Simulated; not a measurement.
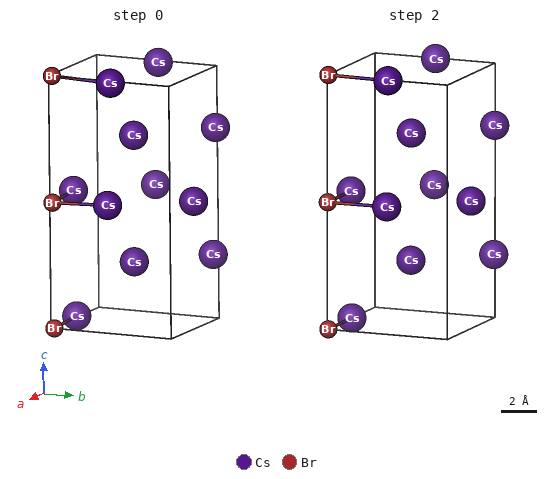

The structure of crystalline Cs4Br (a generated structure, set up in P1) (coarse preliminary run) before (left) and after (right) a relaxation, at one scale.

The picture is a ball-and-stick view of the cell of the calculation, seen slightly off an axis.

Computed with DFT PBE, scalar-relativistic, plane waves, PAW. (plane-wave cutoff 420 eV; k-point mesh 4 × 4 × 2; occupations gaussian; smearing width 0.2 eV; no spin polarisation; cell and atoms relaxed; force threshold 0.025 eV/Å; at most 60 steps)

Summarise the run.

Answer. The run was cut off at its time limit before the relaxation converged, so the last structure is only a point on the way. The energy falls by 8.4 meV per atom in 2 geometry steps. The largest force component goes from 0.16 to 0.051 eV/Å. The pressure goes from 0.09 to −0.01 GPa. The atom that moves furthest relative to the cell is a Cs atom (0.25 Å roughly along [−2 3 −1]). By element the largest moves are Cs 0.25 Å, Br 0.15 Å. Cell: a 7.511 → 7.561 Å (+0.7 %), b 7.540 → 7.550 Å (+0.1 %), c 15.085 → 15.180 Å (+0.6 %), α 91.3° → 90.5°, β 88.5° → 89.5°, γ 90.9° → 90.3°. Volume +1.5 %. Some distances before and after: Br–Cs 3.495 → 3.716 Å, Br–Cs 4.053 → 3.834 Å, Br–Cs 3.578 → 3.742 Å, Br–Cs 3.696 → 3.833 Å. Bond angles that change, for instance: Br–Cs–Br 165.2° → 176.4°, Cs–Br–Cs 168.6° → 177.7°, Cs–Br–Cs 167.6° → 176.6°. The space group stays P1 (No. 1).

Time and hardware: the PBE cell relaxation behind this (10 atoms in its input) was stopped at its time limit after 6.4 min of wall time on one thread of Arm Neoverse V1, with a peak memory of 1.1 GiB. The command was `dft run input.yaml --threads 1 --pin off --max-ram 2048MiB --backend cpu --events-out ev --progress --plain --runs-dir out`. The host was shared, and the program was a development build.
